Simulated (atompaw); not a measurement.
## Run report: Pm, pseudopotential generation

- system: promethium (Pm, Z = 61), core [Kr] 4d10, reference valence 4f5 5s2 5p6 5d0 6s2 6p0, valence charge 15.
- method: PAW (atompaw) potential, PBE, scalar-relativistic, made with atompaw 4.2.0.5

**Input file**
```
Pm 61
GGA-PBE scalarrelativistic loggrid 2001 logderivrange -5 5 251
6 6 5 4 0 0
6 1 0
5 2 0
4 3 5
0 0 0
c
c
c
c
v
v
c
c
c
v
v
c
c
v
v
3
3.00 2.50 2.05 1.95
n
n
y
0.4
n
y
0.85
n
custom polynom vanderbiltortho besselshape
bessel
2.30
3.00
2.85
2.60
3.00
3.00
1.55
1.55
```

The lines that ask for output files, and the closing END, are left off the end of the input.

Launched with:
```bash
atompaw < Pm.input > Pm.log
```

**Output**
```
 Completed calculations for Pm (AE)

 Exchange-correlation type: GGA, Perdew-Burke-Ernzerhof

 Radial integration grid is logarithmic
 r0 =   1.1058793E-04 h =   6.7458638E-03   n =      2001 rmax =   8.0000000E+01

 Scalar relativistic calculation

 AEatom converged in  57 iterations
   nz     =  61.00
   delta  =       1.641289256179E-15

 All Electron Orbital energies:
  n  l      occupancy      energy
  1  0      2.0000000E+00 -3.3092408E+03
  2  0      2.0000000E+00 -5.3803790E+02
  3  0      2.0000000E+00 -1.1732819E+02
  4  0      2.0000000E+00 -2.3328206E+01
  5  0      2.0000000E+00 -3.0776446E+00
  6  0      2.0000000E+00 -2.6037680E-01
  2  1      6.0000000E+00 -4.8045542E+02
  3  1      6.0000000E+00 -9.9250283E+01
  4  1      6.0000000E+00 -1.7397065E+01
  5  1      6.0000000E+00 -1.6664010E+00
  6  1      0.0000000E+00 -8.9681363E-02
  3  2      1.0000000E+01 -7.4484697E+01
  4  2      1.0000000E+01 -9.0226417E+00
  5  2      0.0000000E+00 -1.3255915E-01
  4  3      5.0000000E+00 -1.5829904E-01

 Total energy
   Total                    :   -20041.13176808428398

 ---
 Completed calculations for Pm (SC)

 Exchange-correlation type: GGA, Perdew-Burke-Ernzerhof

 Radial integration grid is logarithmic
 r0 =   1.1058793E-04 h =   6.7458638E-03   n =      2001 rmax =   8.0000000E+01

 Scalar relativistic calculation

 SCatom converged in   5 iterations
   nz     =  61.00
   delta  =       6.100767765024E-15

 Valence Electron Orbital energies:
  n  l      occupancy      energy
   5  0      2.0000000E+00 -3.0776446E+00
   6  0      2.0000000E+00 -2.6037680E-01
   5  1      6.0000000E+00 -1.6664010E+00
   6  1      0.0000000E+00 -8.9681368E-02
   5  2      0.0000000E+00 -1.3255915E-01
   4  3      5.0000000E+00 -1.5829904E-01

 Total energy
   Total                    :   -20041.13176809407014
   Valence                  :     -568.87748335716833

 PAW parameters:
       lmax =            3
         rc =    3.0147036244253580
        irc =         1515
   rc_shape =    2.5126949783284545
    rc_vloc =    2.0523184129486016
    rc_core =    1.9576532512976508
   Vloc: truncated form - Vps(r)=A.sin(qr)/r for r<rc
   Projector type: polynomial pseudization + Vanderbilt ortho.
   Bessel compensation charge shape zeroed at   2.5127E+00

 Number of basis functions     8
 No.   n  nodes  l      Energy         Cp coeff         Occ
  1    5    4    0   -0.3077645E+01 -0.6392239E+01  0.2000000E+01
  2    6    5    0   -0.2603768E+00  0.1765273E+02  0.2000000E+01
  3    5    3    1   -0.1666401E+01 -0.6045622E+01  0.6000000E+01
  4    6    4    1   -0.8968137E-01 -0.2482267E+03  0.0000000E+00
  5    5    2    2   -0.1325591E+00 -0.2177500E+03  0.0000000E+00
  6  999    3    2    0.4000000E+00 -0.5087877E+01  0.0000000E+00
  7    4    0    3   -0.1582990E+00 -0.7372150E+01  0.5000000E+01
  8  999    1    3    0.8500000E+00 -0.4168542E+02  0.0000000E+00

 Eigenvalues of overlap operator (in the basis of projectors):
    1       -7.71799580E-01
    2        1.40787144E-01
    3        3.79910480E+00
    4        3.84641194E+00
    5        2.84869759E+01
    6        1.62835211E+02
    7        3.75516110E+02
    8        4.63437549E+02

The overlap operator has at least one negative eigenvalue!
It might be not positive definite...
Program is stopping.
This probably means that your projectors are too similar
or that your PAW basis is incomplete.
Advice: try to change your input parameters (f.i. : reference energies).
```

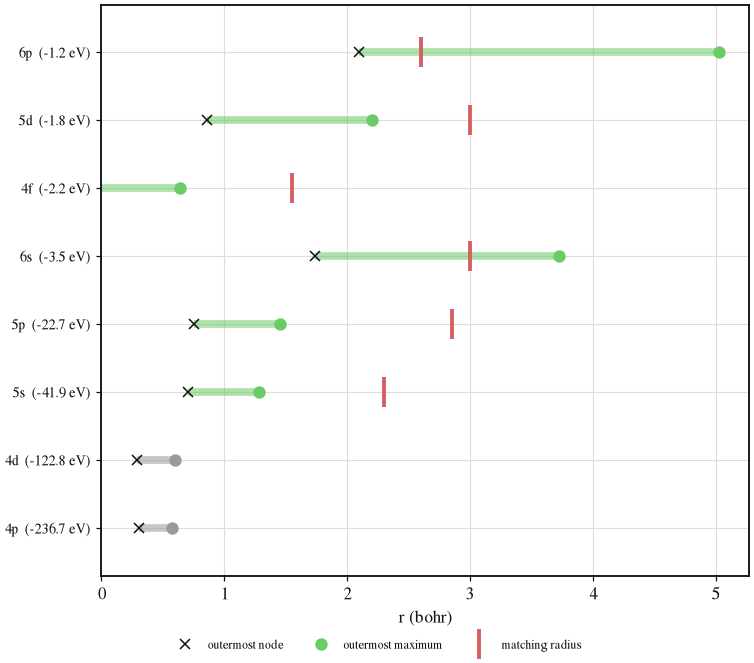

**Figure 1.** Outer shells of the all-electron reference atom: each bar runs from the outermost node (or the nucleus) to the outermost maximum of u(r); the tick is the radius chosen for the pseudo-wave. Shells without a tick have no pseudo-wave of their own. Levels, nodes and maxima are from ld1.x, scalar-relativistic.

- Radii against the shells: 5s: 2.30 bohr, outside the maximum; 5p: 2.85 bohr, outside the maximum; 6s: 3.00 bohr, between node and maximum; 4f: 1.55 bohr, outside the maximum; 5d: 3.00 bohr, outside the maximum; 6p: 2.60 bohr, between node and maximum.

**What the run reported**

| quantity | value |
| --- | --- |
| outcome | ended with an error |
| hardware | 1 CPU thread, shared host |
| wall time | 34 s |

**Diagnosis**

The generator stopped with the message “atompaw: The overlap operator has at least one negative eigenvalue!”. In words: the overlap operator built from these waves and projectors is not positive definite.
